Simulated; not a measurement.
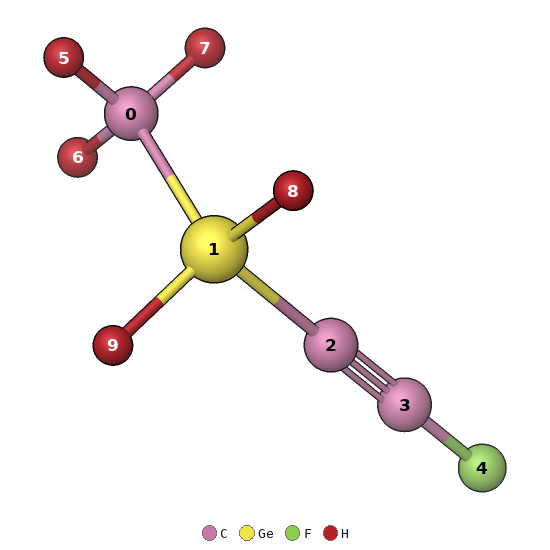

Starting geometry of the run. Atoms are numbered from 0, in the order of the input.

Input:

```yaml
crystal:
  periodic: [false, false, false]
  atoms:
    - {symbol: C, position_ang: [-1.312549, -0.546641, 0.828897]}
    - {symbol: Ge, position_ang: [0.543513, 0.029549, 0.708529]}
    - {symbol: C, position_ang: [0.943648, 0.468785, -1.096836]}
    - {symbol: C, position_ang: [1.180756, 0.742508, -2.243626]}
    - {symbol: F, position_ang: [1.434128, 1.032412, -3.454397]}
    - {symbol: H, position_ang: [-1.561063, -0.803981, 1.859340]}
    - {symbol: H, position_ang: [-1.472535, -1.421050, 0.197677]}
    - {symbol: H, position_ang: [-1.973200, 0.253875, 0.495222]}
    - {symbol: H, position_ang: [0.795878, 1.281870, 1.563903]}
    - {symbol: H, position_ang: [1.504523, -1.088625, 1.144191]}
basis:
  gaussian: {orbitals: def2-SVP}
hamiltonian: {xc: {name: BLYP}, dispersion: d3bj}
md: {timestep: 0.5 fs, n_steps: 20, ensemble: nvt_langevin, temperature: 500, initial_velocities: maxwell_boltzmann, friction: 0.01, seed: 208}
```

Command:

```sh
dft run in.yaml --threads 4 --pin off --events-out ev --progress --plain --max-ram 10444MiB
```

Result (its end):

```
mean field -62412.88774944 eV, -2293.6313198172 hartree, gradient 2.4e-5 eV, S^2 0.000000; 1 other end points of the search recorded, 0 dependent functions left out
the calculation of the forces begins
reference -62412.88807921 eV, -2293.6313319359 hartree; 32, 32 occupied and 81, 81 virtual orbitals, 1263 factors
md step    20: t =    10.00 fs  T =   275.4 K  F+E_penalty+E_count = -62413.29434191 eV  E_kin = 0.355969 eV  (29 SCF iters)
Total energy: -62413.29467168 eV, -2293.6462739335 hartree
Atom 0 at    -1.281966    -0.563582     0.896096 Å, force     0.325524    -0.795652     1.117652 eV/Å
Atom 1 at     0.539231     0.026567     0.720238 Å, force     0.782609    -0.508298    -0.766165 eV/Å
Atom 2 at     0.930168     0.504666    -1.109334 Å, force     0.056056     0.031535    -0.451816 eV/Å
Atom 3 at     1.166041     0.744896    -2.295454 Å, force     0.012772     0.252566     0.097589 eV/Å
Atom 4 at     1.422993     1.099273    -3.522472 Å, force    -0.112960    -0.254861     0.479736 eV/Å
Atom 5 at    -1.460158    -0.687213     1.969304 Å, force    -0.015981    -0.133844     0.575808 eV/Å
Atom 6 at    -1.686274    -1.440580     0.423061 Å, force     0.043222    -0.889592    -0.757653 eV/Å
Atom 7 at    -1.863398     0.268952     0.631067 Å, force    -1.324656     1.681856    -0.733357 eV/Å
Atom 8 at     0.513504     1.331691     1.538598 Å, force     0.438180     0.077254     0.238435 eV/Å
Atom 9 at     1.574588    -1.123898     1.055755 Å, force    -0.204766     0.539035     0.199771 eV/Å
Dipole moment:    -0.166270    -0.067993     0.184674 e Å
```

Self-consistency was reached.

The run behind this (10 atoms in its input) took 11 s of wall time on 4 threads of Intel Xeon 6975P-C. The host was shared, and the program was a development build.
